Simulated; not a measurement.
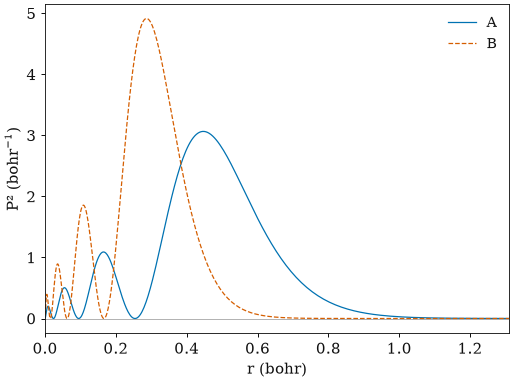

Two nuclei with the same 48 electrons, [Kr] 4d10 4f2 (open shells shared over both j by 2j + 1), were computed: Pu⁴⁶⁺; Yb²²⁺. Computed with the in-house radial solver: Dirac Kohn-Sham, PBE, spin-unpolarised, spherical densities, finite nucleus.

The plot shows P² of the 4s orbital in both runs (large components where relativistic).

> Which curve belongs to which run?

A is Yb²²⁺ (⟨r⟩ = 0.468 bohr, eigenvalue −1073 eV); B is Pu⁴⁶⁺ (⟨r⟩ = 0.293 bohr, eigenvalue −3369 eV). The larger nuclear charge pulls the orbital in.

Of two timed runs behind this, the shorter took 0.19 s of wall time and the longer 0.2 s, on one thread (processor not recorded).
